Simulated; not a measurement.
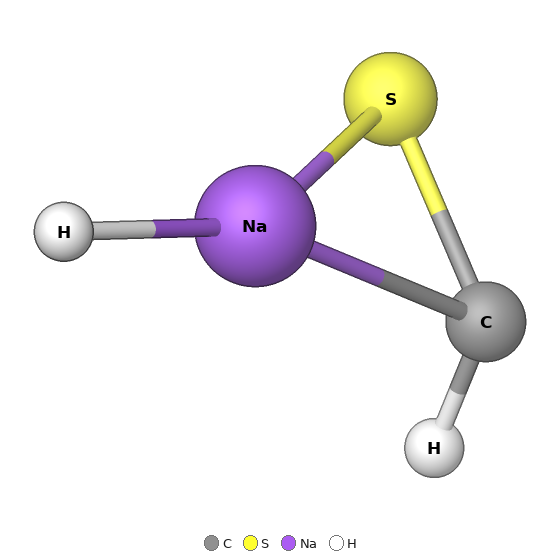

Starting geometry of the run.

Input:

```yaml
crystal:
  periodic: [false, false, false]
  atoms:
    - {symbol: C, position_ang: [-0.407867, 0.116617, -0.234109]}
    - {symbol: S, position_ang: [0.626337, 1.156650, 0.663070]}
    - {symbol: Na, position_ang: [1.506854, -1.192605, 0.694094]}
    - {symbol: H, position_ang: [2.629206, -2.641326, 1.416890]}
    - {symbol: H, position_ang: [-1.351576, -0.210374, 0.199181]}
basis:
  gaussian: {orbitals: def2-SVP}
magnetization: {spin_polarized: true, initial_magnetization: 1}
hamiltonian: {xc: pbe, dispersion: d4}
relax: {f_tol: 0.03, max_steps: 250}
```

Command:

```sh
dft run in.yaml --threads 2 --pin off --events-out ev --progress --plain --max-ram 4352MiB
```

What the program printed (its end):

```
mean field -16302.91760689 eV, -599.1211715387 hartree, gradient 2.6e-5 eV, S^2 0.756875; 7 other end points of the search recorded, 0 dependent functions left out
the calculation of the forces begins
reference -16302.91765111 eV, -599.1211731638 hartree; 18, 17 occupied and 39, 40 virtual orbitals, 654 factors
Total energy: -16302.99109696 eV, -599.1238722488 hartree
Atom 0 at    -0.246815     0.121841     0.267316 Å, force    -0.001300     0.013480    -0.011455 eV/Å
Atom 1 at     0.173936     1.670766     0.369938 Å, force    -0.003720    -0.014983     0.002660 eV/Å
Atom 2 at     1.545586    -1.453488     0.877693 Å, force    -0.001347     0.002926     0.000465 eV/Å
Atom 3 at     2.804353    -2.943319     1.293176 Å, force    -0.003245     0.000767    -0.000284 eV/Å
Atom 4 at    -1.274106    -0.166839    -0.068996 Å, force     0.009611    -0.002190     0.008615 eV/Å
Dipole moment:    -0.450958     0.415777    -0.147112 e Å
```

Timing: the run behind this (5 atoms in its input) needed 34 s of wall time on 2 threads of Arm Neoverse V2. The host was shared with other jobs. The program was a development build.
